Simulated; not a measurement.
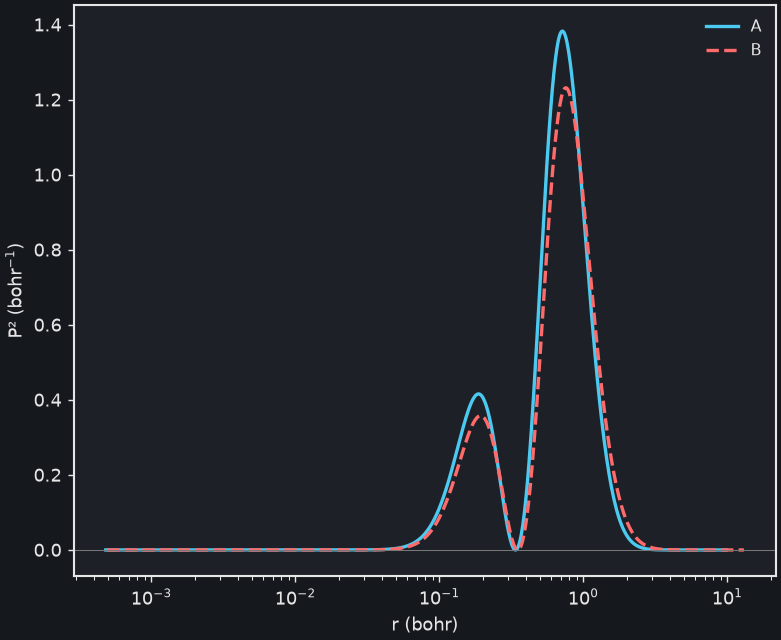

Two nuclei with the same 101 electrons, [Rn] 5f14 7s1 (high spin), were computed: No⁺; Rf³⁺. All numbers are computed, not measured: non-relativistic Kohn-Sham, PBE, spin-polarised, spherical densities, point nucleus (the in-house radial solver).

The plot shows P² of the 5f up orbital in both runs.

Which curve belongs to which run?

Answer. A is Rf³⁺ (⟨r⟩ = 0.878 bohr, eigenvalue −58.2 eV); B is No⁺ (⟨r⟩ = 0.971 bohr, eigenvalue −21.8 eV). The larger nuclear charge pulls the orbital in.

Of two timed runs behind this, the shorter took 0.24 s of wall time and the longer 0.25 s, on one thread (processor not recorded).
